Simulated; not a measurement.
Molecular dynamics, with input and output: InH$_{3}$O$_{3}$ (part 2 of 2)

The same run, continued: InH$_{3}$O$_{3}$; RHF/def2-SVP. One setting was made poor on purpose. It belongs to a series of runs on one base structure; here: dynamics from the start.

Geometry of the input (Å):
```
In -0.0722  -0.3063  -0.1550
O  0.0499  -0.2150  1.8156
H  -0.7266  -0.1807  2.3505
O  1.6047  -0.3669  -1.1749
H  2.4169  -0.3561  -0.6931
O  -1.7900  -0.3352  -1.1164
H  -2.6020  -0.3198  -0.6360
```

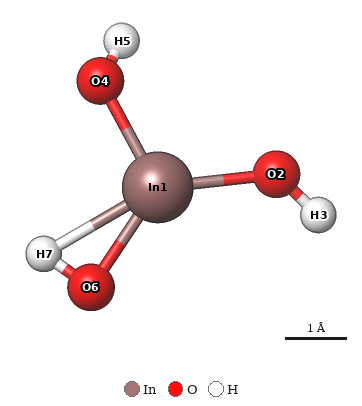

Fig. 1: The geometry at step 25 of the log (ball-and-stick view, seen on its broad side; atoms are numbered from 1 in the order of the input).

### Trajectory as extended XYZ, continued
```
7
Properties=species:S:1:pos:R:3:forces:R:3 step=9 time_fs=18.0 energy=-11302.82079 temperature=662.9
In   -0.0870   -0.2779   -0.1506   -0.1991  -0.4025   1.1267
O     0.1233   -0.2751    1.8291    0.8096   0.1606  -1.1987
H    -0.4445   -0.3305    2.5607   -0.8338  -0.0534   0.4742
O     1.5754   -0.3785   -1.1402    2.1906  -1.2500   0.1889
H     2.3104   -0.9460   -0.8219   -1.5025   1.2961  -0.5778
O    -1.7507   -0.4555   -1.1806   -1.5079   1.6905   0.5220
H    -2.4163    0.2299   -0.9660    1.0432  -1.4414  -0.5353
7
Properties=species:S:1:pos:R:3:forces:R:3 step=11 time_fs=22.0 energy=-11302.82670 temperature=704.8
In   -0.0902   -0.2731   -0.1454   -0.2579  -0.2120   0.3141
O     0.1473   -0.2859    1.8171   -0.7353  -0.0326   0.8094
H    -0.5054   -0.3689    2.5223    0.6743   0.1224  -1.1308
O     1.5929   -0.3868   -1.1432   -1.9747   1.9047  -1.1596
H     2.2104   -0.9735   -0.8486    2.2390  -1.8725   1.0144
O    -1.7548   -0.4631   -1.1793   -1.3139   1.1458  -0.1584
H    -2.4854    0.1728   -1.2764    1.3684  -1.0558   0.3109
7
Properties=species:S:1:pos:R:3:forces:R:3 step=12 time_fs=24.0 energy=-11302.81284 temperature=660.4
In   -0.0920   -0.2708   -0.1426   -0.2211  -0.1641  -0.0916
O     0.1583   -0.2912    1.8120   -0.2026   0.0254   0.2154
H    -0.5223   -0.3841    2.4645    0.0803   0.0493  -0.3141
O     1.5984   -0.3873   -1.1475    0.8043  -0.8939   0.2961
H     2.2319   -1.0435   -0.8288   -0.6911   0.9455  -0.3819
O    -1.7574   -0.4663   -1.1791   -2.0927   1.6240  -0.5897
H    -2.5112    0.1422   -1.4165    2.3228  -1.5861   0.8658
7
Properties=species:S:1:pos:R:3:forces:R:3 step=14 time_fs=28.0 energy=-11302.79180 temperature=605.2
In   -0.0957   -0.2664   -0.1371   -0.0602  -0.1684  -1.1764
O     0.1814   -0.3013    1.8010   -1.0189  -0.0929   0.7649
H    -0.5910   -0.4154    2.3578    0.7306   0.1385  -0.3805
O     1.6159   -0.3961   -1.1530   -1.5920   1.2701  -0.4681
H     2.1773   -1.0528   -0.8439    1.3066  -1.1983   0.5951
O    -1.7697   -0.4671   -1.1797    1.4583  -0.9938   1.3235
H    -2.4141   -0.0041   -1.6432   -0.8245   1.0449  -0.6585
7
Properties=species:S:1:pos:R:3:forces:R:3 step=15 time_fs=30.0 energy=-11302.69854 temperature=490.9
In   -0.0976   -0.2643   -0.1349    0.1848  -0.1671  -1.5516
O     0.1915   -0.3064    1.7965   -1.4017  -0.1454   0.9474
H    -0.6180   -0.4280    2.3063    1.0348   0.1781  -0.3250
O     1.6221   -0.3992   -1.1561   -1.2087   0.7326  -0.1370
H     2.1777   -1.0741   -0.8412    0.7975  -0.6377   0.3284
O    -1.7708   -0.4710   -1.1758   -1.5407   1.0388  -1.0630
H    -2.4119   -0.0191   -1.7883    2.1338  -0.9993   1.8008
7
Properties=species:S:1:pos:R:3:forces:R:3 step=17 time_fs=34.0 energy=-11302.70021 temperature=544.3
In   -0.1012   -0.2603   -0.1321    0.4864  -0.3235  -2.0916
O     0.2059   -0.3171    1.7914   -0.4153   0.0320   0.1878
H    -0.6234   -0.4438    2.2162   -0.1102  -0.0127   0.7123
O     1.6302   -0.4055   -1.1608   -0.4059  -0.3993   0.4781
H     2.1974   -1.1036   -0.8373   -0.2286   0.5591  -0.2003
O    -1.7822   -0.4726   -1.1739    1.8702  -1.3389   3.7481
H    -2.1939   -0.1417   -1.8963   -1.1966   1.4834  -2.8342
7
Properties=species:S:1:pos:R:3:forces:R:3 step=18 time_fs=36.0 energy=-11302.69245 temperature=536.6
In   -0.1028   -0.2584   -0.1317    0.7589  -0.3795  -2.0837
O     0.2126   -0.3221    1.7890   -1.8101  -0.1705   0.9591
H    -0.6458   -0.4543    2.2175    1.2943   0.1994   0.0035
O     1.6340   -0.4114   -1.1609   -2.6362   2.2001  -0.6805
H     2.1774   -1.0658   -0.8564    1.9254  -2.0167   0.9971
O    -1.7841   -0.4761   -1.1642   -0.6679   0.7734  -1.1610
H    -2.1056   -0.1543   -2.0367    1.1356  -0.6062   1.9654
7
Properties=species:S:1:pos:R:3:forces:R:3 step=20 time_fs=40.0 energy=-11302.86415 temperature=773.6
In   -0.1051   -0.2550   -0.1330    0.9270  -0.5979  -1.4898
O     0.2154   -0.3332    1.7899    0.5379   0.2174  -0.3356
H    -0.5825   -0.4587    2.2405   -0.9860  -0.1490   1.1259
O     1.6292   -0.4149   -1.1626    0.4306  -1.2002   0.8249
H     2.2519   -1.0991   -0.8354   -1.1979   1.4621  -0.5617
O    -1.7927   -0.4768   -1.1560    0.2270   0.0288   1.6168
H    -1.8065   -0.2582   -2.0560    0.0614   0.2388  -1.1805
7
Properties=species:S:1:pos:R:3:forces:R:3 step=22 time_fs=44.0 energy=-11302.79303 temperature=656.4
In   -0.1062   -0.2524   -0.1362    0.9735  -0.6769  -0.3281
O     0.2161   -0.3434    1.7922   -1.1661  -0.0545   0.9718
H    -0.5514   -0.4670    2.3617    0.9271   0.1848  -0.5346
O     1.6210   -0.4226   -1.1599   -1.1097   0.4891  -0.1021
H     2.2608   -1.0292   -0.8420    0.3364  -0.2056   0.2878
O    -1.8008   -0.4742   -1.1428    1.5834   0.6858  -2.8353
H    -1.4714   -0.3751   -2.0918   -1.5447  -0.4226   2.5405
7
Properties=species:S:1:pos:R:3:forces:R:3 step=23 time_fs=46.0 energy=-11302.72238 temperature=567.3
In   -0.1063   -0.2514   -0.1381    0.9389  -0.6439   0.3871
O     0.2121   -0.3487    1.7968    0.7298   0.2485  -0.6024
H    -0.4831   -0.4610    2.3978   -0.9105  -0.0946   0.7701
O     1.6114   -0.4232   -1.1596    0.8566  -1.1263   0.6798
H     2.3080   -1.0294   -0.8179   -1.5439   1.4109  -0.5837
O    -1.8007   -0.4709   -1.1417    1.7642   0.4093  -2.0319
H    -1.3649   -0.4492   -2.0313   -1.8352  -0.2039   1.3810
7
Properties=species:S:1:pos:R:3:forces:R:3 step=25 time_fs=50.0 energy=-11302.63468 temperature=427.8
In   -0.1055   -0.2501   -0.1413    0.8059  -0.4100   1.3399
O     0.2079   -0.3579    1.8029   -0.7487   0.0030   0.9498
H    -0.4232   -0.4546    2.5282    0.6854   0.1856  -1.2124
O     1.5951   -0.4296   -1.1557   -2.4739   1.5425  -1.1676
H     2.2788   -0.9140   -0.8106    2.0286  -1.3250   1.1538
O    -1.7932   -0.4611   -1.1433    1.2304   0.0822  -0.6612
H    -1.2801   -0.6302   -1.9374   -1.5276  -0.0782  -0.4023
7
Properties=species:S:1:pos:R:3:forces:R:3 step=26 time_fs=52.0 energy=-11302.64070 temperature=455.6
In   -0.1047   -0.2497   -0.1423    0.6203  -0.3426   1.5616
O     0.2040   -0.3623    1.8083    0.3203   0.1638  -0.3909
H    -0.3706   -0.4436    2.5465   -0.3772   0.0358  -0.0730
O     1.5803   -0.4291   -1.1566    1.3126  -0.8312   0.4686
H     2.3393   -0.9031   -0.7608   -1.4738   1.0125  -0.6206
O    -1.7870   -0.4553   -1.1427    1.9509  -0.6812  -2.5237
H    -1.2902   -0.7323   -1.9728   -2.3531   0.6429   1.5779
7
Properties=species:S:1:pos:R:3:forces:R:3 step=28 time_fs=56.0 energy=-11302.82079 temperature=787.2
In   -0.1025   -0.2491   -0.1427    0.2249  -0.3743   1.3994
O     0.2003   -0.3698    1.8136   -0.3425   0.1102   0.4911
H    -0.3346   -0.4200    2.6098    0.2877   0.1194  -1.1859
O     1.5608   -0.4339   -1.1551   -1.8611   0.9780  -1.5200
H     2.2908   -0.7682   -0.7352    2.2166  -0.8737   1.2587
O    -1.7637   -0.4475   -1.1553   -0.6317   1.0325   1.7115
H    -1.5310   -0.8817   -1.9243    0.1061  -0.9922  -2.1548
7
Properties=species:S:1:pos:R:3:forces:R:3 step=29 time_fs=58.0 energy=-11302.86661 temperature=785.2
In   -0.1012   -0.2490   -0.1422    0.0186  -0.4738   1.2771
O     0.1988   -0.3731    1.8157   -0.1467   0.1486   0.1807
H    -0.3260   -0.4043    2.6121    0.0813   0.0914  -0.9059
O     1.5484   -0.4348   -1.1574    0.8280  -0.0949  -0.2180
H     2.3230   -0.7163   -0.6875   -0.1517   0.1763  -0.1503
O    -1.7529   -0.4414   -1.1583   -0.3922  -1.3869  -2.2673
H    -1.6678   -0.9916   -1.9836   -0.2374   1.5392   2.0837
7
Properties=species:S:1:pos:R:3:forces:R:3 step=31 time_fs=62.0 energy=-11302.85669 temperature=774.7
In   -0.0987   -0.2494   -0.1398   -0.5471  -0.6700   0.8863
O     0.1979   -0.3784    1.8162   -0.0557   0.1987  -0.0406
H    -0.3508   -0.3634    2.5905   -0.0473   0.0593  -0.6120
O     1.5339   -0.4385   -1.1613    0.6005   0.0952  -0.5203
H     2.3085   -0.5760   -0.6496    0.4505  -0.0106   0.0719
O    -1.7355   -0.4395   -1.1810   -0.2819   1.5647   1.6534
H    -1.9451   -1.0236   -1.8529   -0.1190  -1.2374  -1.4388
7
Properties=species:S:1:pos:R:3:forces:R:3 step=32 time_fs=64.0 energy=-11302.79315 temperature=698.9
In   -0.0977   -0.2498   -0.1381   -0.7425  -0.7649   0.6203
O     0.1987   -0.3803    1.8141   -0.6516   0.2570   0.7663
H    -0.3895   -0.3396    2.5778    0.5419   0.0022  -1.2690
O     1.5313   -0.4407   -1.1636   -0.8747   0.2332  -1.4639
H     2.2847   -0.4947   -0.6511    1.9954  -0.1252   1.0279
O    -1.7286   -0.4367   -1.1913   -0.4019   0.8933   0.6959
H    -2.0811   -1.0515   -1.7974    0.1334  -0.4955  -0.3775
7
Properties=species:S:1:pos:R:3:forces:R:3 step=34 time_fs=68.0 energy=-11302.78163 temperature=681.6
In   -0.0963   -0.2516   -0.1342   -0.8854  -0.8820   0.1414
O     0.1986   -0.3826    1.8117    0.3819   0.1811  -0.4990
H    -0.4535   -0.2875    2.4720   -0.5570   0.0793   0.3661
O     1.5284   -0.4435   -1.1732    2.2819   0.4005   0.7354
H     2.3310   -0.3434   -0.6266   -1.2277  -0.2364  -1.1468
O    -1.7216   -0.4300   -1.2120   -0.8719  -0.0531  -0.2171
H    -2.2769   -1.0777   -1.6491    0.8782   0.5105   0.6199
7
Properties=species:S:1:pos:R:3:forces:R:3 step=35 time_fs=70.0 energy=-11302.68542 temperature=687.5
In   -0.0961   -0.2529   -0.1320   -0.8699  -0.9082  -0.2970
O     0.2002   -0.3831    1.8082   -1.2192   0.4494   1.0344
H    -0.5211   -0.2563    2.4415    1.0125  -0.1946  -0.9137
O     1.5357   -0.4437   -1.1752   -1.6878  -0.1998  -1.5787
H     2.2775   -0.2778   -0.6841    2.5385   0.4110   1.2893
O    -1.7226   -0.4284   -1.2246    2.3365   3.0267   1.4043
H    -2.3079   -1.0369   -1.5177   -2.1106  -2.5845  -0.9387
7
Properties=species:S:1:pos:R:3:forces:R:3 step=37 time_fs=74.0 energy=-11302.71260 temperature=701.2
In   -0.0964   -0.2566   -0.1281   -0.3279  -0.8650  -0.7605
O     0.1958   -0.3811    1.8076    0.7736   0.0497  -0.5821
H    -0.5630   -0.2129    2.3038   -1.1009   0.2026   1.1337
O     1.5447   -0.4438   -1.1864    2.1549   1.0858   1.0145
H     2.3532   -0.1241   -0.7191   -1.6998  -0.8424  -1.1668
O    -1.7178   -0.4135   -1.2442   -2.1187  -1.5489  -0.0702
H    -2.4532   -1.0891   -1.2944    2.3189   1.9182   0.4314
7
Properties=species:S:1:pos:R:3:forces:R:3 step=38 time_fs=76.0 energy=-11302.83331 temperature=837.3
In   -0.0968   -0.2588   -0.1265   -0.0661  -0.7759  -1.1809
O     0.1947   -0.3795    1.8065   -1.1598   0.4706   0.6504
H    -0.6180   -0.1854    2.2750    0.7849  -0.2280   0.0780
O     1.5556   -0.4407   -1.1893   -0.5743   0.1151  -0.2284
H     2.3202   -0.0841   -0.7908    0.7419   0.1485   0.2241
O    -1.7228   -0.4113   -1.2548    2.0823   1.9080  -0.0003
H    -2.3975   -1.0093   -1.1499   -1.8090  -1.6383   0.4570
7
Properties=species:S:1:pos:R:3:forces:R:3 step=40 time_fs=80.0 energy=-11302.68224 temperature=654.3
In   -0.0975   -0.2642   -0.1244    0.7049  -0.5062  -1.5496
O     0.1827   -0.3726    1.8094    0.2953   0.0560  -0.2501
H    -0.6218   -0.1607    2.2219   -0.7472   0.1654   1.1015
O     1.5705   -0.4349   -1.1976    1.4979   1.3561   0.8020
H     2.3785    0.0368   -0.8910   -1.7489  -1.1352  -0.6209
O    -1.7225   -0.3974   -1.2749   -1.9595  -1.7713   2.1178
H    -2.4233   -0.9689   -0.8252    1.9574   1.8353  -1.6006
```

### Summary

- outcome: finished
- mean temperature over the second half: 679 K
- trajectory: 40 steps, 80 fs
- ensemble: nvt_nose_hoover
- temperature in the input: 1000.0 K
- time step: 2.0 fs
- potential energy (last step): −11302.6822 eV
- mean-field energy (last step): −11302.6822 eV
- largest force (length of the vector) (last step): 3.386 eV/Å
- hardware: 1 thread of Intel Xeon (Granite Rapids), 32 GiB of memory available, shared host
- wall time: 45 s
- peak memory: 0.17 GiB

### Notes

A deliberately poor setting: time step. So short a trajectory is not equilibrated. The mean temperature stays far from the 1000 K of the thermostat over the second half: the run isn't equilibrated.
